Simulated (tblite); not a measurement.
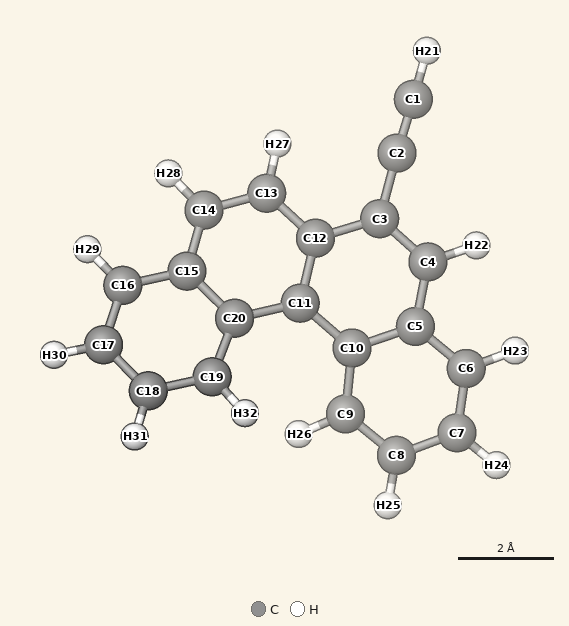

**Figure 1.** The input geometry (ball-and-stick view, seen at a tilt; atoms are numbered from 1 in the order of the input).

## C₂₀H₁₂: geometry relaxation (part 1 of 2)

System: C₂₀H₁₂, SMILES C#Cc1cc2ccccc2c2c1ccc1ccccc12.
Method: GFN2-xTB geometry optimisation, gas phase (tblite 0.8.0).

It belongs to a series of runs on one base structure; here: H replaced by ethynyl.

Input:
```
{"job": {"kind": "relax", "xc": "GFN2-xTB", "basis": "xTB"}, "charge": 0, "multiplicity": 1}
C      1.989700     4.595200     0.236600
C      1.731700     3.427300     0.184300
C      1.470700     2.006700     0.148600
C      2.556300     1.167900     0.255100
C      2.404700    -0.216300     0.148200
C      3.554700    -1.020000     0.158800
C      3.486600    -2.384700    -0.069100
C      2.264000    -2.950400    -0.345000
C      1.112000    -2.160600    -0.351100
C      1.109500    -0.772200    -0.037100
C     -0.075300     0.083500     0.022100
C      0.149000     1.490800     0.003700
C     -0.943800     2.369800    -0.155400
C     -2.240300     1.909300    -0.268200
C     -2.529000     0.571300    -0.096500
C     -3.874700     0.156300    -0.088000
C     -4.223200    -1.157900     0.172700
C     -3.232000    -2.077500     0.477200
C     -1.889800    -1.667200     0.467800
C     -1.462000    -0.358800     0.114800
H      2.195600     5.646400     0.280900
H      3.547700     1.593700     0.395700
H      4.545400    -0.568000     0.344000
H      4.379700    -3.002200    -0.060500
H      2.186400    -4.008400    -0.584600
H      0.183400    -2.647300    -0.670300
H     -0.784600     3.448200    -0.232900
H     -3.042100     2.636400    -0.410300
H     -4.664600     0.876000    -0.290900
H     -5.266100    -1.459100     0.185300
H     -3.481900    -3.091100     0.748800
H     -1.173000    -2.405300     0.807900
```

The first line tells a small driver script what to run in tblite; the rest is the geometry in Å.

Run on 1 CPU thread, shared host.

Run as:
```bash
OMP_NUM_THREADS=1 python <driver script> task.json out
```

What the program printed:
```
step      E/eV     max force
  0   -1329.75103    2.254
  1   -1329.84723    3.213
  2   -1329.87149    2.776
  3   -1329.92155    0.476
  4   -1329.93449    0.358
  5   -1329.95609    0.311
  6   -1329.97993    0.368
  7   -1329.99168    0.253
  8   -1329.99992    0.196
  9   -1330.00490    0.187
 10   -1330.00850    0.107
 11   -1330.01068    0.087
 12   -1330.01223    0.073
 13   -1330.01379    0.098
 14   -1330.01584    0.091
 15   -1330.01849    0.123
 16   -1330.02174    0.130
 17   -1330.02552    0.120
 18   -1330.02975    0.144
 19   -1330.03429    0.129
 20   -1330.03898    0.130
 21   -1330.04368    0.169
 22   -1330.04812    0.146
 23   -1330.05174    0.107
 24   -1330.05414    0.069
 25   -1330.05560    0.063
 26   -1330.05660    0.071
 27   -1330.05746    0.056
 28   -1330.05831    0.057
 29   -1330.05913    0.046
 30   -1330.05986    0.059
 31   -1330.06045    0.050
 32   -1330.06093    0.037
 33   -1330.06140    0.042
 34   -1330.06195    0.056
 35   -1330.06253    0.061
 36   -1330.06307    0.044
 37   -1330.06351    0.039
 38   -1330.06392    0.042
 39   -1330.06434    0.042
 40   -1330.06468    0.034
 41   -1330.06490    0.024
 42   -1330.06507    0.021
 43   -1330.06525    0.030
 44   -1330.06549    0.030
 45   -1330.06571    0.029
 46   -1330.06587    0.024
 47   -1330.06599    0.024
 48   -1330.06613    0.026
 49   -1330.06627    0.025
 50   -1330.06640    0.022
 51   -1330.06651    0.022
 52   -1330.06663    0.022
 53   -1330.06676    0.021
 54   -1330.06690    0.025
 55   -1330.06701    0.026
 56   -1330.06711    0.024
 57   -1330.06719    0.019
 58   -1330.06728    0.019
 59   -1330.06737    0.020
 60   -1330.06747    0.019
 61   -1330.06757    0.020
 62   -1330.06766    0.017
 63   -1330.06773    0.016
 64   -1330.06779    0.017
 65   -1330.06785    0.017
 66   -1330.06793    0.018
 67   -1330.06801    0.019
 68   -1330.06808    0.018
 69   -1330.06814    0.013
 70   -1330.06819    0.012
 71   -1330.06824    0.012
 72   -1330.06827    0.010
```

Trajectory as extended XYZ (Å, eV, eV/Å), 15 of the 73 frames kept, from step=0 to step=72:
```
32
Properties=species:S:1:pos:R:3:forces:R:3 step=0 energy=-1329.75103
C     1.9897    4.5952    0.2366    0.1720   1.0860   0.0450
C     1.7317    3.4273    0.1843   -0.4630  -1.2330  -0.0280
C     1.4707    2.0067    0.1486    0.7980   0.7220  -0.0650
C     2.5563    1.1679    0.2551   -0.2570   1.0940   0.1750
C     2.4047   -0.2163    0.1482    0.0430  -0.2370  -0.0340
C     3.5547   -1.0200    0.1588    0.7160  -0.6530   0.0280
C     3.4866   -2.3847   -0.0691    0.6950   0.7190   0.3040
C     2.2640   -2.9504   -0.3450   -1.4390   0.2640  -0.2420
C     1.1120   -2.1606   -0.3511   -0.2310  -0.2430  -0.0690
C     1.1095   -0.7722   -0.0371   -0.4090  -0.8020  -0.1520
C    -0.0753    0.0835    0.0221    0.0960  -0.0120   0.1010
C     0.1490    1.4908    0.0037   -0.2320  -0.5730   0.0080
C    -0.9438    2.3698   -0.1554   -1.0200   0.2940  -0.1950
C    -2.2403    1.9093   -0.2682    1.1740   1.9240  -0.0100
C    -2.5290    0.5713   -0.0965   -0.2070  -1.1230   0.0830
C    -3.8747    0.1563   -0.0880   -0.3070  -0.7490   0.0590
C    -4.2232   -1.1579    0.1727   -0.2170   0.6370  -0.1580
C    -3.2320   -2.0775    0.4772    1.4400   0.6350   0.0420
C    -1.8898   -1.6672    0.4678   -0.4340  -0.3480   0.0280
C    -1.4620   -0.3588    0.1148   -0.0640  -0.6200   0.0340
H     2.1956    5.6464    0.2809   -0.1270  -0.8080  -0.0440
H     3.5477    1.5937    0.3957   -0.2090  -0.1070  -0.0170
H     4.5454   -0.5680    0.3440   -0.7380  -0.1300  -0.1580
H     4.3797   -3.0022   -0.0605   -0.1060   0.1840   0.0330
H     2.1864   -4.0084   -0.5846   -0.0260   0.2620   0.0310
H     0.1834   -2.6473   -0.6703    0.3930   0.3060   0.2090
H    -0.7846    3.4482   -0.2329    0.2130  -0.4250   0.1090
H    -3.0421    2.6364   -0.4103    0.2030  -0.3030  -0.0390
H    -4.6646    0.8760   -0.2909    0.2940  -0.0410   0.0860
H    -5.2661   -1.4591    0.1853    0.1530   0.0730  -0.0570
H    -3.4819   -3.0911    0.7488    0.0510   0.0190   0.0090
H    -1.1730   -2.4053    0.8079    0.0430   0.1890  -0.1160
32
Properties=species:S:1:pos:R:3:forces:R:3 step=5 energy=-1329.95609
C     1.9826    4.5896    0.2358   -0.1130  -0.2890  -0.0200
C     1.7090    3.4190    0.1838   -0.1290   0.0640  -0.0270
C     1.4722    2.0197    0.1389   -0.1820  -0.0740  -0.0150
C     2.5447    1.1850    0.2636    0.1220  -0.1240   0.0120
C     2.4001   -0.2179    0.1464   -0.1740   0.0660   0.0200
C     3.5548   -1.0294    0.1606   -0.0070   0.1390   0.0330
C     3.4830   -2.3757   -0.0619   -0.1520  -0.0240  -0.0110
C     2.2343   -2.9333   -0.3517    0.0400   0.1010   0.0310
C     1.0949   -2.1633   -0.3513   -0.1710  -0.0280  -0.0310
C     1.1021   -0.7876   -0.0375   -0.0310   0.1140   0.0510
C    -0.0741    0.0740    0.0285    0.0250   0.0510  -0.0060
C     0.1448    1.4758    0.0044   -0.0190  -0.1040  -0.0120
C    -0.9488    2.3731   -0.1587    0.2640   0.1480   0.0320
C    -2.2205    1.9326   -0.2624   -0.2450  -0.1410  -0.0220
C    -2.5236    0.5560   -0.0993    0.2470   0.0370  -0.0120
C    -3.8700    0.1427   -0.0907   -0.0050   0.1200  -0.0510
C    -4.2179   -1.1524    0.1712    0.0880  -0.0710   0.0090
C    -3.2008   -2.0585    0.4822   -0.0690   0.0440  -0.0120
C    -1.8816   -1.6778    0.4675    0.2950  -0.0100   0.0120
C    -1.4609   -0.3758    0.1107    0.0070   0.0300  -0.0250
H     2.1919    5.6153    0.2789    0.0200   0.0460   0.0010
H     3.5407    1.5917    0.3974   -0.1090  -0.0080   0.0240
H     4.5176   -0.5642    0.3371   -0.1210   0.0500  -0.0300
H     4.3721   -2.9923   -0.0576   -0.0820   0.0440   0.0260
H     2.1792   -3.9856   -0.5843   -0.1000  -0.0250  -0.0620
H     0.1797   -2.6391   -0.6636   -0.0880   0.0430   0.0280
H    -0.7568    3.4381   -0.2252    0.1820  -0.1380   0.0540
H    -3.0376    2.6274   -0.4164    0.0760  -0.0670  -0.0270
H    -4.6437    0.8767   -0.2848    0.1410   0.0130   0.0300
H    -5.2564   -1.4585    0.1812    0.1210  -0.0070  -0.0220
H    -3.4688   -3.0709    0.7468    0.0780  -0.0210   0.0560
H    -1.1575   -2.4029    0.8030    0.0910   0.0190  -0.0350
32
Properties=species:S:1:pos:R:3:forces:R:3 step=10 energy=-1330.00850
C     1.9601    4.5653    0.2321   -0.0100   0.0640  -0.0060
C     1.6623    3.4031    0.1742    0.0740   0.0410   0.0060
C     1.4538    2.0042    0.1365    0.0480   0.0710   0.0070
C     2.5329    1.1812    0.2673   -0.0740   0.0690   0.0350
C     2.3759   -0.2140    0.1537    0.0600  -0.0110   0.0070
C     3.5311   -1.0162    0.1651   -0.0240  -0.0880  -0.0030
C     3.4528   -2.3619   -0.0581   -0.0190  -0.0340  -0.0010
C     2.2077   -2.9211   -0.3531   -0.0740  -0.0530  -0.0240
C     1.0645   -2.1574   -0.3520    0.0280  -0.0160   0.0070
C     1.0860   -0.7852   -0.0304    0.0190  -0.0600  -0.0270
C    -0.0759    0.0717    0.0278   -0.0040  -0.0450  -0.0040
C     0.1389    1.4623    0.0021    0.0210   0.0010   0.0220
C    -0.9351    2.3716   -0.1542   -0.0380  -0.0190  -0.0190
C    -2.2081    1.9296   -0.2657    0.0760   0.0660  -0.0330
C    -2.4966    0.5546   -0.1052   -0.0830   0.0000  -0.0140
C    -3.8433    0.1475   -0.0981    0.0300  -0.0390   0.0220
C    -4.1851   -1.1491    0.1677    0.0300  -0.0380  -0.0030
C    -3.1711   -2.0549    0.4855    0.0790  -0.0550   0.0110
C    -1.8471   -1.6826    0.4672   -0.0920  -0.0200   0.0150
C    -1.4462   -0.3806    0.1056   -0.0270  -0.0160   0.0060
H     2.1887    5.5894    0.2771   -0.0430  -0.0350  -0.0090
H     3.5210    1.5933    0.4078    0.0120   0.0070   0.0250
H     4.4869   -0.5404    0.3297   -0.0010   0.0170   0.0110
H     4.3417   -2.9762   -0.0493   -0.0420  -0.0130   0.0000
H     2.1485   -3.9722   -0.6002   -0.0340   0.0300  -0.0150
H     0.1455   -2.6267   -0.6590   -0.0290   0.0260  -0.0430
H    -0.6948    3.4208   -0.2083   -0.0240   0.0970   0.0090
H    -3.0265    2.6135   -0.4281   -0.0250   0.0440  -0.0250
H    -4.6063    0.8918   -0.2785    0.0200  -0.0040  -0.0170
H    -5.2203   -1.4620    0.1740    0.0640  -0.0010  -0.0030
H    -3.4392   -3.0647    0.7623    0.0450  -0.0060   0.0270
H    -1.1177   -2.4027    0.7971    0.0340   0.0180   0.0350
32
Properties=species:S:1:pos:R:3:forces:R:3 step=15 energy=-1330.01849
C     1.9499    4.5757    0.2285   -0.0010   0.0050  -0.0030
C     1.6740    3.4083    0.1741   -0.0320  -0.0130   0.0080
C     1.4546    2.0105    0.1398    0.0220  -0.0260   0.0370
C     2.5281    1.1834    0.2805    0.0480  -0.0690  -0.0290
C     2.3748   -0.2142    0.1573   -0.0500  -0.0340   0.0180
C     3.5225   -1.0262    0.1679   -0.0140   0.0280   0.0010
C     3.4359   -2.3717   -0.0577    0.0120   0.0140   0.0010
C     2.1906   -2.9290   -0.3584   -0.0070   0.0280  -0.0020
C     1.0534   -2.1594   -0.3562   -0.0100   0.0500  -0.0530
C     1.0865   -0.7879   -0.0331   -0.0730   0.0480   0.0190
C    -0.0751    0.0699    0.0272    0.0080   0.1230  -0.0040
C     0.1400    1.4636    0.0057   -0.0010   0.0840  -0.0400
C    -0.9311    2.3791   -0.1584   -0.0220   0.0120   0.0190
C    -2.2036    1.9381   -0.2777   -0.0400  -0.0530   0.0170
C    -2.4935    0.5595   -0.1106    0.0570  -0.0120   0.0020
C    -3.8339    0.1401   -0.0964    0.0240   0.0010  -0.0400
C    -4.1660   -1.1603    0.1667   -0.0220   0.0230   0.0070
C    -3.1561   -2.0682    0.4899    0.0190   0.0380   0.0230
C    -1.8387   -1.6839    0.4738    0.0670   0.0470   0.0090
C    -1.4469   -0.3798    0.1048    0.0720   0.0290   0.0090
H     2.1766    5.5980    0.2739   -0.0200   0.0430  -0.0100
H     3.5169    1.5954    0.4207    0.0130  -0.0130   0.0350
H     4.4749   -0.5410    0.3313    0.0210  -0.0890   0.0120
H     4.3235   -2.9859   -0.0481   -0.0130  -0.0470  -0.0030
H     2.1269   -3.9757   -0.6135   -0.0170  -0.0380  -0.0150
H     0.1293   -2.6131   -0.6747    0.0140   0.0180  -0.0260
H    -0.6940    3.4345   -0.2012   -0.0220  -0.0840  -0.0080
H    -3.0246    2.6233   -0.4406    0.0460  -0.0280  -0.0200
H    -4.5937    0.8860   -0.2821   -0.0560  -0.0530   0.0000
H    -5.1990   -1.4696    0.1714   -0.0500  -0.0510   0.0000
H    -3.4180   -3.0759    0.7780    0.0130  -0.0050   0.0010
H    -1.0994   -2.3920    0.8096    0.0130   0.0280   0.0360
32
Properties=species:S:1:pos:R:3:forces:R:3 step=21 energy=-1330.04368
C     1.9222    4.6060    0.2181    0.0090  -0.0410   0.0150
C     1.6968    3.4267    0.1870   -0.0050  -0.0360   0.0250
C     1.4769    2.0285    0.1616   -0.0590  -0.0700  -0.0680
C     2.5308    1.1739    0.3080    0.0510   0.0200   0.0630
C     2.3625   -0.2245    0.1764    0.0860   0.0680  -0.0520
C     3.4930   -1.0621    0.1789    0.0450   0.0440   0.0380
C     3.3840   -2.4047   -0.0594   -0.0200   0.0090   0.0040
C     2.1323   -2.9338   -0.3845   -0.0050   0.0590  -0.0310
C     1.0157   -2.1334   -0.3991   -0.0160  -0.0100   0.0190
C     1.0702   -0.7711   -0.0388    0.1100   0.0250  -0.0550
C    -0.0650    0.1130    0.0236    0.0060  -0.1270   0.0160
C     0.1551    1.5039    0.0036   -0.0380  -0.1490   0.0690
C    -0.9321    2.3966   -0.1591    0.0780   0.0280  -0.0090
C    -2.1970    1.9375   -0.2998   -0.0230   0.0070  -0.0130
C    -2.4807    0.5587   -0.1270   -0.0280   0.0440   0.0060
C    -3.8110    0.1086   -0.1149   -0.0720   0.0430   0.0200
C    -4.1228   -1.1928    0.1697    0.0170  -0.0060  -0.0310
C    -3.0959   -2.0736    0.5185   -0.0140   0.0160  -0.0050
C    -1.7871   -1.6604    0.5060    0.0220   0.0250   0.0480
C    -1.4223   -0.3562    0.1103   -0.0650  -0.0060  -0.0010
H     2.1198    5.6347    0.2538   -0.0090   0.0420  -0.0160
H     3.5181    1.5768    0.4822    0.0520  -0.0590  -0.0020
H     4.4584   -0.6069    0.3473    0.0280  -0.0290   0.0340
H     4.2573   -3.0412   -0.0466   -0.0310   0.0150   0.0020
H     2.0534   -3.9777   -0.6536   -0.0380   0.0330  -0.0140
H     0.0902   -2.5617   -0.7460   -0.0370   0.0320  -0.0360
H    -0.7123    3.4527   -0.1916   -0.0140   0.0410  -0.0330
H    -3.0050    2.6285   -0.4914   -0.0710  -0.0690   0.0140
H    -4.5939    0.8291   -0.2976   -0.0440   0.0280  -0.0590
H    -5.1527   -1.5211    0.1653    0.0520  -0.0280   0.0200
H    -3.3392   -3.0834    0.8177    0.0220   0.0220   0.0210
H    -1.0346   -2.3391    0.8741    0.0110   0.0290   0.0100
32
Properties=species:S:1:pos:R:3:forces:R:3 step=26 energy=-1330.05660
C     1.9099    4.6108    0.2168   -0.0040  -0.0180   0.0080
C     1.7003    3.4276    0.1976   -0.0010  -0.0090  -0.0040
C     1.4846    2.0269    0.1675    0.0270   0.0250   0.0470
C     2.5398    1.1728    0.3282   -0.0140   0.0090  -0.0180
C     2.3695   -0.2224    0.1768    0.0040  -0.0110   0.0040
C     3.4878   -1.0753    0.1898    0.0030  -0.0430  -0.0260
C     3.3538   -2.4144   -0.0602    0.0110   0.0000  -0.0070
C     2.1010   -2.9268   -0.4055    0.0060  -0.0180  -0.0210
C     0.9948   -2.1158   -0.4236    0.0170   0.0270  -0.0310
C     1.0751   -0.7590   -0.0525   -0.0110  -0.0090   0.0070
C    -0.0604    0.1195    0.0240    0.0010   0.0320   0.0010
C     0.1588    1.5078    0.0116    0.0230   0.0380  -0.0190
C    -0.9284    2.4025   -0.1603   -0.0270  -0.0180  -0.0190
C    -2.1928    1.9387   -0.3119   -0.0070   0.0050   0.0050
C    -2.4800    0.5623   -0.1322   -0.0180  -0.0160   0.0090
C    -3.8092    0.1021   -0.1231    0.0110  -0.0350   0.0000
C    -4.0975   -1.2054    0.1659   -0.0080   0.0060   0.0210
C    -3.0646   -2.0709    0.5346   -0.0130  -0.0110   0.0280
C    -1.7615   -1.6441    0.5330   -0.0290  -0.0150  -0.0100
C    -1.4174   -0.3450    0.1153    0.0020  -0.0080   0.0140
H     2.0855    5.6467    0.2387   -0.0070  -0.0710  -0.0030
H     3.5327    1.5566    0.5153   -0.0100   0.0300  -0.0110
H     4.4637   -0.6476    0.3678    0.0050   0.0160   0.0450
H     4.2144   -3.0659   -0.0441    0.0170  -0.0070   0.0130
H     2.0069   -3.9683   -0.6787    0.0100   0.0230  -0.0220
H     0.0649   -2.5224   -0.7886   -0.0040   0.0460   0.0040
H    -0.7193    3.4616   -0.1960    0.0260  -0.0100  -0.0220
H    -3.0107    2.6138   -0.5141   -0.0240   0.0240   0.0090
H    -4.6062    0.8060   -0.3206    0.0400  -0.0020  -0.0280
H    -5.1188   -1.5569    0.1659    0.0010   0.0030  -0.0140
H    -3.2946   -3.0802    0.8439   -0.0280   0.0110   0.0220
H    -0.9973   -2.3035    0.9114    0.0000   0.0060   0.0200
32
Properties=species:S:1:pos:R:3:forces:R:3 step=31 energy=-1330.06045
C     1.9047    4.6057    0.2194    0.0010   0.0130   0.0000
C     1.7024    3.4223    0.2025   -0.0010  -0.0030   0.0170
C     1.4875    2.0249    0.1776   -0.0270  -0.0190  -0.0380
C     2.5438    1.1716    0.3332    0.0010  -0.0120   0.0050
C     2.3746   -0.2232    0.1762   -0.0160  -0.0010   0.0100
C     3.4886   -1.0832    0.1898   -0.0080   0.0160   0.0320
C     3.3479   -2.4209   -0.0640    0.0000   0.0130  -0.0100
C     2.0930   -2.9228   -0.4208    0.0150   0.0080  -0.0200
C     0.9924   -2.1039   -0.4401   -0.0040  -0.0040   0.0100
C     1.0777   -0.7523   -0.0558   -0.0030   0.0030   0.0000
C    -0.0586    0.1251    0.0257   -0.0040  -0.0140  -0.0020
C     0.1602    1.5126    0.0112   -0.0250  -0.0170   0.0060
C    -0.9305    2.4034   -0.1673    0.0120   0.0100   0.0090
C    -2.1964    1.9397   -0.3146    0.0150  -0.0120  -0.0010
C    -2.4800    0.5617   -0.1309    0.0290   0.0040   0.0010
C    -3.8060    0.0942   -0.1264    0.0150   0.0180  -0.0110
C    -4.0921   -1.2114    0.1708   -0.0030   0.0000  -0.0110
C    -3.0584   -2.0715    0.5491    0.0010   0.0060   0.0100
C    -1.7565   -1.6411    0.5425    0.0070   0.0100   0.0310
C    -1.4153   -0.3420    0.1200    0.0120  -0.0050   0.0000
H     2.0738    5.6399    0.2327    0.0160   0.0420   0.0040
H     3.5349    1.5596    0.5219   -0.0090   0.0140  -0.0070
H     4.4630   -0.6595    0.3897   -0.0090  -0.0100   0.0050
H     4.2053   -3.0774   -0.0389   -0.0120  -0.0030   0.0010
H     1.9937   -3.9618   -0.6979    0.0050  -0.0060  -0.0360
H     0.0548   -2.4937   -0.8037    0.0190  -0.0070  -0.0110
H    -0.7154    3.4614   -0.2072   -0.0130  -0.0050  -0.0240
H    -3.0179    2.6136   -0.5170    0.0410  -0.0140   0.0140
H    -4.5985    0.7973   -0.3398   -0.0130  -0.0080  -0.0130
H    -5.1107   -1.5689    0.1617   -0.0220   0.0090  -0.0010
H    -3.2902   -3.0783    0.8632   -0.0060  -0.0060   0.0330
H    -0.9871   -2.2898    0.9298   -0.0130  -0.0190  -0.0030
```

The GFN2-xTB geometry optimisation behind this (32 atoms in its input) needed 1.2 s of wall time on one thread of Arm Neoverse V2, with a peak memory of 0.17 GiB. The machine was shared with other jobs.
